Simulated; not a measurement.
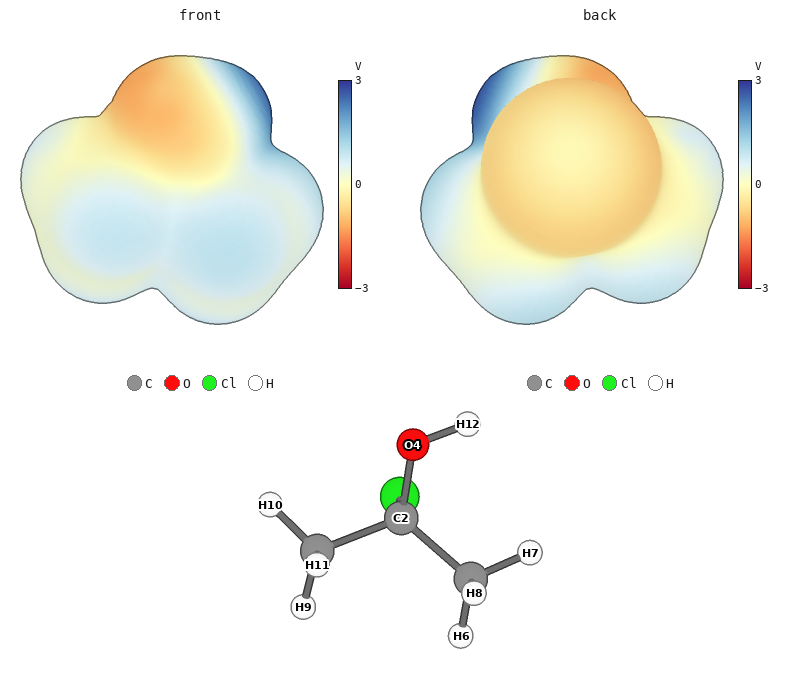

Figure 1: C₃H₇ClO (SMILES CC(C)(O)Cl). The molecular electrostatic potential painted on the density surface at 0.002 e/bohr³, seen from the front and from behind; red is negative and blue positive. The bare structure is drawn below in the same view.

Geometry: PBE0-D4/def2-TZVP.

These are results of RKS PBE0-D4/def2-TZVPP, not measurements.

Input file:

```
crystal:
  periodic: [false, false, false]
  atoms:
    - {symbol: C, position_ang: [-0.878225, 0.659102, -0.650610]}
    - {symbol: C, position_ang: [0.371251, -0.027964, -0.144685]}
    - {symbol: C, position_ang: [0.257080, -0.521919, 1.275290]}
    - {symbol: O, position_ang: [0.736953, -1.101657, -0.932180]}
    - {symbol: Cl, position_ang: [1.718655, 1.234487, -0.187802]}
    - {symbol: H, position_ang: [-1.137536, 1.510402, -0.021939]}
    - {symbol: H, position_ang: [-0.732670, 1.020960, -1.670603]}
    - {symbol: H, position_ang: [-1.703253, -0.057794, -0.642462]}
    - {symbol: H, position_ang: [0.030595, 0.301545, 1.950910]}
    - {symbol: H, position_ang: [1.191433, -0.990855, 1.581495]}
    - {symbol: H, position_ang: [-0.544074, -1.263041, 1.328438]}
    - {symbol: H, position_ang: [0.766592, -0.818369, -1.851753]}
basis:
  gaussian: {orbitals: def2-TZVPP}
hamiltonian: {xc: pbe0, dispersion: d4}
output: {orbitals: {seedname: orbitals}}
```

Run with:

```sh
dft run in.yaml --threads 4 --pin off --events-out ev --progress --plain --max-ram 10444MiB
```

Which sites attract a positive test charge, and which a negative one?

Answer. A positive charge is drawn to the negative regions and a negative charge to the positive ones. The most negative region (about −1.2 V) lies over O4, the most positive (about +2.6 V) over H12. O4 is a likely acceptor of a hydrogen bond.

The PBE0-D4/def2-TZVPP single point behind this (12 atoms in its input) took 2.7 s of wall time on 4 threads of Arm Neoverse V2. The host was shared with other jobs. The program was a development build.
